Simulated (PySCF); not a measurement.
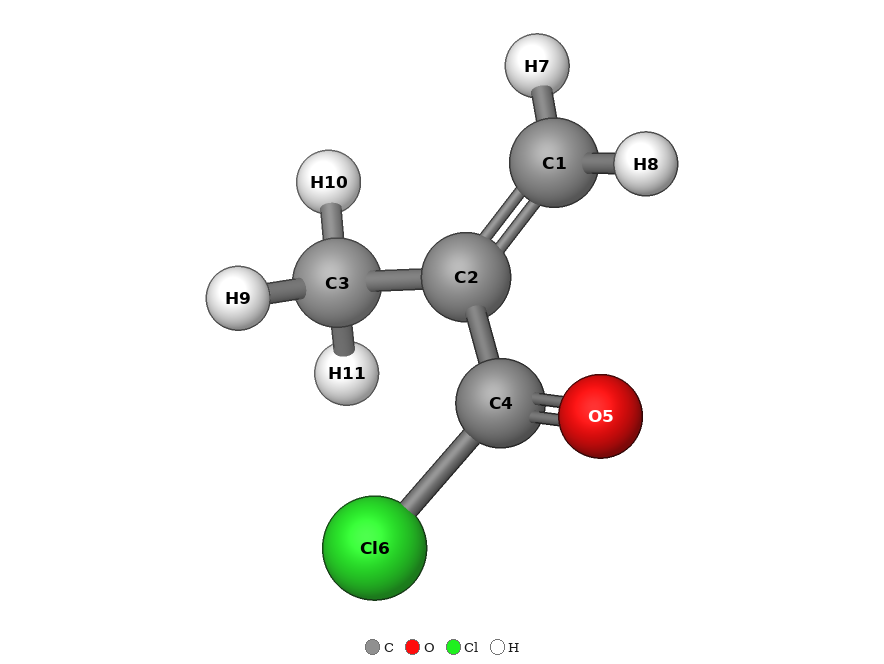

Computed geometry: GFN2-xTB optimisation. No frequency run is at hand to confirm it as a minimum. Electric field gradients from the ground-state density, B3LYP/pcJ-1 (PySCF 2.14.0), non-relativistic apart from any core potentials.

Give the largest field-gradient component, the quadrupole coupling constant and the asymmetry for 17O at O5 (Q = −25.6 mb), 35Cl at Cl6 (Q = −81.7 mb), 2H at H7 (Q = 2.86 mb), 2H at H8 (Q = 2.86 mb).

```
atom  V_zz (a.u.)  e²qQ/h (MHz)     η
  O5       −1.551          9.33  0.38
 Cl6        3.200         −61.4  0.35
  H7        0.322         0.217  0.04
  H8        0.316         0.212  0.03
```

Timing: the B3LYP/pcJ-1 indirect spin-spin coupling run behind this (11 atoms in its input) took 28 s of wall time on one thread (processor not recorded).
